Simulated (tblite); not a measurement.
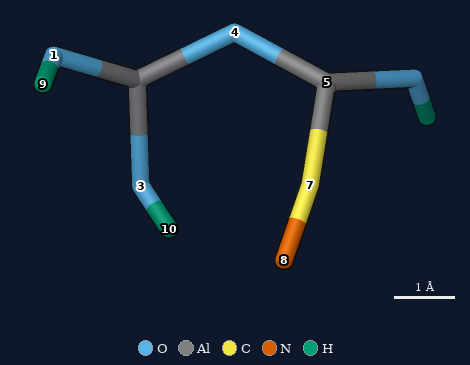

*The starting structure (stick view, seen at a tilt; atoms are numbered from 1 in the order of the input). Sticks mark near contacts.*

Bond lengths as drawn: Al–C 1.95 Å, Al–O 1.85 to 1.87 Å, C–N 1.43 Å and H–O 0.97 Å.

## Run report: CH3Al2NO4, geometry relaxation

- system: CH3Al2NO4, SMILES N#[C][Al]([OH])[O][Al]([OH])[OH]
- method: GFN2-xTB geometry optimisation, gas phase (tblite 0.8.0)

The program's output:
```
step      E/eV     max force
  0    -681.37553   14.146
  1    -684.64424    2.968
  2    -685.23439    2.518
  3    -686.18193    4.280
  4    -686.33396    4.082
  5    -686.46696    1.499
  6    -686.53404    1.001
  7    -686.56400    0.726
  8    -686.59930    0.645
  9    -686.61616    0.511
 10    -686.65443    0.606
 11    -686.69694    0.867
 12    -686.75363    1.357
 13    -686.79801    0.605
 14    -686.84038    0.450
 15    -686.85975    0.569
 16    -686.87100    0.529
 17    -686.88572    0.462
 18    -686.91935    0.434
 19    -686.93055    0.240
 20    -686.93639    0.326
 21    -686.93983    0.325
 22    -686.94551    0.309
 23    -686.95139    0.207
 24    -686.95567    0.112
 25    -686.95672    0.121
 26    -686.95821    0.127
 27    -686.96124    0.186
 28    -686.96571    0.234
 29    -686.96873    0.147
 30    -686.97057    0.236
 31    -686.97255    0.133
 32    -686.97642    0.186
 33    -686.97931    0.226
 34    -686.98575    0.353
 35    -686.99043    0.273
 36    -686.99623    0.180
 37    -687.00083    0.186
 38    -687.00671    0.185
 39    -687.01232    0.516
 40    -687.01589    0.265
 41    -687.02521    0.429
 42    -687.03719    0.300
 43    -687.04395    0.298
 44    -687.04864    0.215
 45    -687.05560    0.296
 46    -687.06637    0.436
 47    -687.08275    0.449
 48    -687.09351    0.712
 49    -687.09993    0.317
 50    -687.10449    0.415
 51    -687.10667    0.223
 52    -687.11016    0.171
 53    -687.11500    0.226
 54    -687.12518    0.356
 55    -687.13735    0.438
 56    -687.14727    0.345
 57    -687.15482    0.397
 58    -687.16267    0.288
 59    -687.16841    0.186
 60    -687.17497    0.364
 61    -687.18099    0.511
 62    -687.19035    0.517
 63    -687.19765    0.361
 64    -687.20367    0.381
 65    -687.20838    0.327
 66    -687.21561    0.322
 67    -687.22476    0.254
 68    -687.23089    0.212
 69    -687.23539    0.209
 70    -687.23756    0.536
 71    -687.23861    0.527
 72    -687.24279    0.190
 73    -687.24522    0.118
 74    -687.24942    0.159
 75    -687.25250    0.158
 76    -687.25342    0.125
 77    -687.25425    0.120
 78    -687.25497    0.101
 79    -687.25587    0.067
 80    -687.25667    0.076
 81    -687.25732    0.135
 82    -687.25794    0.106
 83    -687.25880    0.125
 84    -687.26023    0.103
 85    -687.26286    0.124
 86    -687.26586    0.131
 87    -687.26854    0.200
 88    -687.27016    0.222
 89    -687.27136    0.160
 90    -687.27238    0.087
 91    -687.27325    0.106
 92    -687.27443    0.137
 93    -687.27563    0.148
 94    -687.27671    0.150
 95    -687.27765    0.113
 96    -687.27818    0.061
 97    -687.27877    0.070
 98    -687.27907    0.072
 99    -687.27928    0.053
100    -687.27935    0.032
101    -687.27950    0.039
102    -687.27968    0.045
103    -687.27996    0.052
104    -687.28053    0.076
105    -687.28133    0.116
106    -687.28207    0.142
107    -687.28244    0.108
108    -687.28259    0.067
109    -687.28272    0.053
110    -687.28299    0.037
111    -687.28327    0.043
112    -687.28346    0.043
113    -687.28354    0.037
114    -687.28362    0.039
115    -687.28376    0.047
116    -687.28396    0.046
117    -687.28421    0.062
118    -687.28439    0.033
119    -687.28446    0.021
120    -687.28448    0.017
121    -687.28449    0.011
122    -687.28449    0.004
```

Trajectory as extended XYZ (Å, eV, eV/Å), 20 of the 26 frames kept, from step=0 to step=122:
```
11
Properties=species:S:1:pos:R:3:forces:R:3 step=0 energy=-681.37553
O    -1.3575    2.3590   -3.1485    1.4190  -1.6430   0.9530
Al   -0.1713    1.0888   -2.4607   -2.4610   0.3850   2.1270
O    -0.8905   -0.6220   -2.2362    0.8370   2.0440   0.1830
O     0.9922    1.6608   -1.1363   -1.5150  -1.2710   1.0300
Al    0.9666    1.1739    0.6598    2.9050  -2.0010  -2.5060
O     2.4709    0.2609    1.2803   -2.3100   1.0180  -0.7470
C    -0.7315    0.4707    1.2992  -13.0650  -4.9040   2.3170
N    -2.0389   -0.0769    1.5199   12.8500   5.3190  -2.1640
H    -2.2247    2.5575   -2.7621    0.8480  -0.2960  -0.3380
H    -1.3400   -0.9469   -1.4350    0.6020   0.4080  -0.8720
H     2.6051   -0.6990    1.2810   -0.1080   0.9420   0.0160
11
Properties=species:S:1:pos:R:3:forces:R:3 step=5 energy=-686.46696
O    -1.2611    2.2330   -3.0544    0.2900   0.1790  -0.0850
Al   -0.3574    1.1296   -2.2258   -0.1100   0.1710   0.4510
O    -0.8274   -0.4528   -2.2082    0.0940  -0.1290  -0.2050
O     0.8315    1.5357   -1.0775   -0.0790   0.2260  -0.3410
Al    1.0317    0.9928    0.4683   -0.9100  -0.5110   0.4050
O     2.3062    0.2921    1.2267   -0.1200   0.2460  -0.0630
C    -0.8096    0.4779    1.2773   -0.5490  -0.3060  -0.2250
N    -1.8422   -0.0016    1.4951    1.3300   0.6650  -0.1940
H    -2.1227    2.5293   -2.8095   -0.2270   0.2110  -0.1420
H    -1.2776   -0.9142   -1.5240   -0.1230  -0.4620   0.1770
H     2.6089   -0.5950    1.2936    0.4040  -0.2900   0.2210
11
Properties=species:S:1:pos:R:3:forces:R:3 step=15 energy=-686.85975
O    -1.2264    2.3532   -2.9329    0.0570  -0.0310   0.0290
Al   -0.5159    1.1540   -2.0689    0.0160  -0.1220  -0.0560
O    -0.8894   -0.4563   -2.0898   -0.0570   0.2360   0.0010
O     0.7709    1.6334   -1.0931    0.3920  -0.2170   0.3510
Al    0.9851    0.8365    0.3628   -0.0920   0.0620   0.0790
O     2.2177    0.1129    1.1653   -0.1270   0.0370  -0.2010
C    -0.8147    0.4936    1.1533    0.2260  -0.1520   0.0280
N    -1.8111    0.0962    1.5592   -0.0870   0.0970   0.0010
H    -2.1019    2.6736   -3.0512   -0.3050   0.1870  -0.2130
H    -1.2294   -1.2076   -1.6341   -0.0270  -0.2190  -0.0360
H     2.8955   -0.4628    1.4911    0.0050   0.1230   0.0180
11
Properties=species:S:1:pos:R:3:forces:R:3 step=20 energy=-686.93639
O    -1.2773    2.3672   -2.8638   -0.1540   0.0890  -0.0240
Al   -0.5236    1.1665   -2.0386   -0.0990   0.0090   0.0490
O    -0.9561   -0.4201   -2.0098   -0.0880  -0.1620   0.0120
O     0.8139    1.5844   -1.0850    0.0640   0.0400  -0.0590
Al    0.9756    0.8127    0.3785   -0.0300  -0.1570  -0.0860
O     2.2079    0.0491    1.1145    0.2710   0.0160   0.1800
C    -0.7934    0.4287    1.1620   -0.1000   0.0510   0.1120
N    -1.8303    0.1597    1.5717   -0.0280  -0.0080   0.0140
H    -2.0918    2.7393   -3.1795    0.1980  -0.0940   0.0140
H    -1.1920   -1.2924   -1.7240    0.0510   0.1590  -0.1320
H     2.9477   -0.3682    1.5356   -0.0850   0.0590  -0.0810
11
Properties=species:S:1:pos:R:3:forces:R:3 step=25 energy=-686.95672
O    -1.3032    2.3791   -2.8199   -0.0390   0.0670   0.0180
Al   -0.5623    1.1762   -1.9941    0.0780  -0.0140  -0.0210
O    -0.9955   -0.4095   -1.9804   -0.0200   0.0060  -0.0390
O     0.8294    1.5631   -1.0950   -0.0870  -0.0830   0.0090
Al    0.9731    0.7474    0.3531    0.0090   0.0030   0.0630
O     2.2299    0.0462    1.1179   -0.0210   0.1140  -0.0020
C    -0.7995    0.4196    1.1822   -0.0690  -0.0120  -0.0180
N    -1.8479    0.1873    1.5873    0.0720   0.0290   0.0170
H    -2.0573    2.7569   -3.2484    0.0520  -0.0390   0.0140
H    -1.1685   -1.3176   -1.7936   -0.0430  -0.0280  -0.0450
H     2.9822   -0.3221    1.5529    0.0690  -0.0440   0.0060
11
Properties=species:S:1:pos:R:3:forces:R:3 step=35 energy=-686.99043
O    -1.2657    2.4509   -2.7358   -0.2160   0.0010  -0.1180
Al   -0.5951    1.1410   -1.9969    0.0850  -0.0430  -0.1010
O    -1.0809   -0.4265   -2.1119   -0.1290  -0.0960  -0.0450
O     0.7942    1.4409   -1.0765   -0.0110   0.0230   0.0220
Al    0.9816    0.7504    0.4236   -0.0290  -0.0510  -0.0270
O     2.3003    0.1725    1.1886   -0.0600  -0.0300  -0.0150
C    -0.8084    0.4108    1.2137    0.0700   0.0390   0.1380
N    -1.8504    0.2222    1.6552    0.0010  -0.0160  -0.0300
H    -2.0024    2.7074   -3.2819    0.2060  -0.0680   0.1670
H    -1.2383   -1.3462   -1.9475    0.0270   0.1830  -0.0500
H     3.0454   -0.2967    1.5310    0.0560   0.0580   0.0590
11
Properties=species:S:1:pos:R:3:forces:R:3 step=40 energy=-687.01589
O    -1.2617    2.4836   -2.6090   -0.0090  -0.0410  -0.1670
Al   -0.6261    1.0812   -2.0078   -0.0700  -0.0730  -0.1510
O    -1.2916   -0.3977   -2.3356    0.0670   0.0260  -0.0220
O     0.7624    1.2362   -1.0587   -0.1420  -0.0720   0.1240
Al    0.9839    0.7155    0.5059    0.0840  -0.1150   0.0760
O     2.3697    0.3074    1.2688    0.0700  -0.2240   0.0040
C    -0.7673    0.3838    1.3873    0.0840   0.2010  -0.1510
N    -1.8577    0.2878    1.7304    0.0200  -0.0920   0.0990
H    -1.8694    2.6375   -3.3232    0.0040   0.0470   0.1450
H    -1.3094   -1.3391   -2.2289    0.0000   0.1160   0.0100
H     3.1475   -0.1695    1.5325   -0.1090   0.2260   0.0310
11
Properties=species:S:1:pos:R:3:forces:R:3 step=45 energy=-687.05560
O    -1.2210    2.4800   -2.6321   -0.1120   0.0530  -0.2690
Al   -0.6255    1.0520   -2.0632   -0.1080  -0.0340   0.0220
O    -1.3374   -0.4016   -2.4332    0.1920  -0.0510   0.0800
O     0.6973    1.2279   -1.0301   -0.0080  -0.2240  -0.0850
Al    0.9973    0.7025    0.5154    0.0150  -0.0300   0.0830
O     2.3556    0.2255    1.2793   -0.1480   0.0800  -0.0980
C    -0.7405    0.4405    1.4100   -0.0870  -0.0100   0.0270
N    -1.8198    0.2723    1.7608    0.0440  -0.0080   0.0790
H    -1.8831    2.6501   -3.2920    0.0280   0.0690   0.1030
H    -1.3292   -1.3330   -2.2425   -0.0180   0.1920  -0.0610
H     3.1867   -0.0894    1.5892    0.2010  -0.0350   0.1190
11
Properties=species:S:1:pos:R:3:forces:R:3 step=55 energy=-687.13735
O    -1.1064    2.5037   -2.6342   -0.1790  -0.0560  -0.1790
Al   -0.6946    0.9720   -2.1458    0.0540  -0.1110  -0.0490
O    -1.4608   -0.3502   -2.7900    0.0160  -0.0160   0.0120
O     0.4985    0.7579   -0.9720    0.0570   0.1590  -0.0090
Al    0.9980    0.5937    0.6098   -0.0930  -0.1450   0.0570
O     2.4357    0.3629    1.3515    0.2910  -0.0240   0.0280
C    -0.6776    0.4605    1.6469   -0.3950  -0.0420   0.1330
N    -1.7536    0.3319    2.0319    0.4340   0.0560  -0.0100
H    -1.8000    2.6762   -3.2681    0.2010   0.0740   0.1770
H    -1.4768   -1.2867   -2.6461   -0.0250   0.0070  -0.0450
H     3.3181    0.2048    1.6779   -0.3610   0.0980  -0.1150
11
Properties=species:S:1:pos:R:3:forces:R:3 step=60 energy=-687.17497
O    -1.0548    2.4726   -2.7102    0.0330  -0.1480   0.1070
Al   -0.6690    0.9382   -2.2047   -0.0630   0.0330  -0.0790
O    -1.4308   -0.3767   -2.8667   -0.0020   0.0090   0.0290
O     0.4673    0.7339   -0.9712    0.0120  -0.0020   0.1080
Al    0.9601    0.5149    0.6123   -0.1150   0.2040  -0.1350
O     2.4272    0.3966    1.3088    0.1280  -0.0790   0.0540
C    -0.6570    0.4382    1.7354   -0.3440  -0.1180  -0.0100
N    -1.7137    0.3479    2.1774    0.3070   0.0510   0.0500
H    -1.8010    2.7726   -3.2145    0.0800   0.0360  -0.0240
H    -1.5275   -1.3062   -2.7137    0.0160  -0.0150  -0.0490
H     3.2797    0.2948    1.7088   -0.0520   0.0280  -0.0520
11
Properties=species:S:1:pos:R:3:forces:R:3 step=65 energy=-687.20838
O    -1.0144    2.4322   -2.6881   -0.1730   0.1570  -0.0820
Al   -0.6830    0.8830   -2.2270    0.0010  -0.1010  -0.0120
O    -1.4414   -0.4034   -2.9416   -0.0030  -0.1320   0.0550
O     0.4247    0.6928   -0.9646   -0.0560   0.0100  -0.0080
Al    0.9228    0.5379    0.6185    0.2590  -0.1180   0.1600
O     2.4271    0.4493    1.2807   -0.2760   0.0030  -0.0620
C    -0.6818    0.3775    1.7710   -0.0520   0.1340   0.0730
N    -1.6626    0.3774    2.3673    0.1880  -0.0750  -0.0530
H    -1.7027    2.8454   -3.1996    0.1990  -0.0670   0.0680
H    -1.5799   -1.3397   -2.8620    0.0590   0.1500  -0.0330
H     3.2716    0.3744    1.7072   -0.1450   0.0400  -0.1070
11
Properties=species:S:1:pos:R:3:forces:R:3 step=70 energy=-687.23756
O    -0.9599    2.3706   -2.6264    0.0960   0.0340   0.1340
Al   -0.7272    0.7848   -2.2387    0.0020   0.1720  -0.0700
O    -1.4988   -0.3796   -3.1160    0.0090  -0.1870   0.0170
O     0.2954    0.5024   -0.9270   -0.0170  -0.0630  -0.0280
Al    0.8719    0.4568    0.6362   -0.1740   0.0900  -0.0510
O     2.3692    0.5505    1.2697   -0.0110  -0.0830  -0.0130
C    -0.6357    0.3836    1.9022    0.4040   0.0110  -0.2520
N    -1.5166    0.4027    2.6290   -0.4070  -0.0280   0.3470
H    -1.5031    2.9021   -3.1871   -0.0420   0.0480  -0.0890
H    -1.6361   -1.3156   -3.1532    0.0030  -0.0210  -0.0140
H     3.2214    0.5684    1.6731    0.1380   0.0280   0.0190
11
Properties=species:S:1:pos:R:3:forces:R:3 step=80 energy=-687.25667
O    -0.9315    2.3763   -2.6045    0.0190  -0.0350   0.0090
Al   -0.7410    0.7698   -2.2703   -0.0300   0.0300  -0.0190
O    -1.4746   -0.4175   -3.1527    0.0170   0.0340  -0.0060
O     0.2349    0.4622   -0.9265   -0.0370   0.0060   0.0130
Al    0.8137    0.4726    0.6357    0.0000  -0.0040   0.0180
O     2.3307    0.5377    1.2375   -0.0670   0.0160  -0.0280
C    -0.6326    0.4082    1.9723   -0.0080  -0.0140   0.0400
N    -1.4551    0.3712    2.7700   -0.0020  -0.0010  -0.0080
H    -1.4058    2.9530   -3.1862   -0.0010  -0.0080  -0.0280
H    -1.6450   -1.3443   -3.2374    0.0370  -0.0030   0.0260
H     3.1867    0.6376    1.6238    0.0710  -0.0210  -0.0180
11
Properties=species:S:1:pos:R:3:forces:R:3 step=85 energy=-687.26286
O    -0.9043    2.3721   -2.5877    0.0170   0.0540  -0.0010
Al   -0.7610    0.7615   -2.2732    0.0210  -0.0240   0.0170
O    -1.4567   -0.4024   -3.2126   -0.0330  -0.0930  -0.0210
O     0.1499    0.4244   -0.8952    0.0020   0.0200   0.0460
Al    0.7657    0.4860    0.6508    0.0560  -0.0380   0.0820
O     2.2944    0.5573    1.2242    0.0060   0.0240  -0.0420
C    -0.6267    0.4274    2.0400    0.0290  -0.0460  -0.0710
N    -1.4277    0.3388    2.8540   -0.0780   0.0230   0.0930
H    -1.3295    2.9485   -3.2042   -0.0410   0.0640  -0.0740
H    -1.6091   -1.3363   -3.2626    0.0280   0.0350  -0.0030
H     3.1854    0.6495    1.5282   -0.0070  -0.0200  -0.0260
11
Properties=species:S:1:pos:R:3:forces:R:3 step=90 energy=-687.27238
O    -0.9163    2.4022   -2.6339   -0.0410   0.0060  -0.0500
Al   -0.7537    0.8002   -2.2684    0.0120   0.0450  -0.0090
O    -1.4098   -0.4131   -3.1818   -0.0110  -0.0430   0.0300
O     0.1382    0.4986   -0.8679   -0.0580   0.0190   0.0220
Al    0.7456    0.4939    0.6834   -0.0210  -0.0010   0.0070
O     2.2985    0.5373    1.1854    0.0770  -0.0090   0.0400
C    -0.6667    0.4048    2.0588    0.0440  -0.0380  -0.0110
N    -1.4837    0.3146    2.8582    0.0150   0.0230  -0.0050
H    -1.3572    2.9637   -3.2577    0.0350  -0.0350   0.0170
H    -1.5245   -1.3537   -3.1532    0.0180   0.0360  -0.0290
H     3.2100    0.5784    1.4389   -0.0700  -0.0020  -0.0130
11
Properties=species:S:1:pos:R:3:forces:R:3 step=100 energy=-687.27935
O    -0.9044    2.4060   -2.6630   -0.0190   0.0130  -0.0140
Al   -0.7858    0.8104   -2.2671    0.0100   0.0000   0.0070
O    -1.3797   -0.4175   -3.2020    0.0000   0.0040  -0.0100
O     0.0122    0.5153   -0.8101    0.0070   0.0060   0.0040
Al    0.6924    0.4758    0.7096   -0.0110   0.0070   0.0140
O     2.2655    0.5283    1.1482   -0.0120   0.0040  -0.0030
C    -0.6550    0.3630    2.1421    0.0320   0.0070   0.0010
N    -1.4367    0.3135    2.9791    0.0010  -0.0130   0.0090
H    -1.2677    2.9890   -3.3142   -0.0010  -0.0100  -0.0180
H    -1.4490   -1.3619   -3.2000   -0.0080  -0.0030  -0.0080
H     3.1884    0.6047    1.3391    0.0030  -0.0160   0.0190
11
Properties=species:S:1:pos:R:3:forces:R:3 step=105 energy=-687.28133
O    -0.9303    2.4130   -2.6924    0.0000  -0.0020  -0.0040
Al   -0.7847    0.8263   -2.2664   -0.0230   0.0020  -0.0160
O    -1.3649   -0.4169   -3.1921    0.0060  -0.0220   0.0190
O     0.0102    0.5594   -0.8004   -0.0020   0.0060  -0.0190
Al    0.6963    0.4908    0.7163    0.0600  -0.0030  -0.0420
O     2.2709    0.5117    1.1514    0.0250   0.0160   0.0110
C    -0.6351    0.3578    2.1531   -0.1010   0.0110   0.0550
N    -1.4320    0.2983    2.9756    0.0490  -0.0140  -0.0030
H    -1.2913    2.9792   -3.3602    0.0050  -0.0320   0.0030
H    -1.4487   -1.3611   -3.1922    0.0100   0.0560   0.0000
H     3.1900    0.5683    1.3689   -0.0280  -0.0170  -0.0040
11
Properties=species:S:1:pos:R:3:forces:R:3 step=110 energy=-687.28299
O    -0.9513    2.4237   -2.7076    0.0200  -0.0040   0.0100
Al   -0.7931    0.8444   -2.2609    0.0150   0.0150   0.0090
O    -1.3469   -0.4133   -3.1795   -0.0120   0.0240  -0.0070
O    -0.0025    0.6015   -0.7892    0.0120  -0.0080  -0.0040
Al    0.6941    0.5103    0.7218   -0.0320   0.0040   0.0180
O     2.2702    0.5036    1.1521   -0.0200  -0.0020  -0.0060
C    -0.6416    0.3650    2.1631   -0.0070  -0.0090  -0.0020
N    -1.4273    0.2691    2.9927    0.0330   0.0050  -0.0040
H    -1.2900    2.9590   -3.4104   -0.0230   0.0070  -0.0230
H    -1.4242   -1.3562   -3.1770    0.0020  -0.0310  -0.0010
H     3.1929    0.5198    1.3567    0.0120  -0.0010   0.0120
11
Properties=species:S:1:pos:R:3:forces:R:3 step=120 energy=-687.28448
O    -0.9426    2.4335   -2.7361    0.0010  -0.0030   0.0110
Al   -0.7897    0.8585   -2.2678    0.0060   0.0020  -0.0020
O    -1.3459   -0.4013   -3.1831   -0.0010   0.0040  -0.0040
O    -0.0101    0.6187   -0.7898   -0.0010   0.0020  -0.0010
Al    0.6801    0.5153    0.7236   -0.0050  -0.0060   0.0040
O     2.2564    0.4974    1.1522   -0.0030  -0.0010   0.0030
C    -0.6353    0.3564    2.1803   -0.0080   0.0010   0.0070
N    -1.3858    0.2551    3.0411    0.0130   0.0010  -0.0120
H    -1.3094    2.9355   -3.4501   -0.0040   0.0060  -0.0100
H    -1.4118   -1.3455   -3.1859   -0.0030  -0.0080   0.0020
H     3.1746    0.5033    1.3773    0.0050   0.0020   0.0010
11
Properties=species:S:1:pos:R:3:forces:R:3 step=122 energy=-687.28449
O    -0.9432    2.4337   -2.7353   -0.0010   0.0000   0.0020
Al   -0.7889    0.8584   -2.2684    0.0010   0.0000   0.0000
O    -1.3470   -0.4013   -3.1830    0.0020   0.0000  -0.0010
O    -0.0084    0.6190   -0.7907    0.0000  -0.0010  -0.0010
Al    0.6812    0.5149    0.7231    0.0000  -0.0010  -0.0030
O     2.2570    0.4968    1.1536    0.0000  -0.0010   0.0030
C    -0.6348    0.3575    2.1787    0.0010  -0.0020  -0.0030
N    -1.3855    0.2552    3.0390   -0.0010   0.0010   0.0040
H    -1.3109    2.9349   -3.4497    0.0000   0.0020  -0.0030
H    -1.4139   -1.3457   -3.1860   -0.0020   0.0020   0.0030
H     3.1749    0.5035    1.3805    0.0010   0.0010  -0.0010
```

This output came from the following input.

Input:
```
{"job": {"kind": "relax", "xc": "GFN2-xTB", "basis": "xTB"}, "charge": 0, "multiplicity": 1}
O     -1.357527     2.359037    -3.148453
Al    -0.171327     1.088838    -2.460698
O     -0.890493    -0.621984    -2.236164
O      0.992194     1.660754    -1.136255
Al     0.966580     1.173863     0.659825
O      2.470936     0.260925     1.280348
C     -0.731543     0.470685     1.299206
N     -2.038852    -0.076935     1.519882
H     -2.224726     2.557495    -2.762084
H     -1.340001    -0.946879    -1.434953
H      2.605146    -0.699000     1.281034
```

The first line tells a small driver script what to run in tblite; the rest is the geometry in Å.

Launched with:
```bash
OMP_NUM_THREADS=1 python <driver script> task.json out
```

Results in brief:

| quantity | value |
| --- | --- |
| outcome | converged |
| total energy | −687.2845 eV |
| hardware | 1 CPU thread, shared host |
| wall time | 1.6 s |
| peak memory | 0.16 GiB |

Hardware: one thread of Arm Neoverse V1. The machine was shared with other jobs.
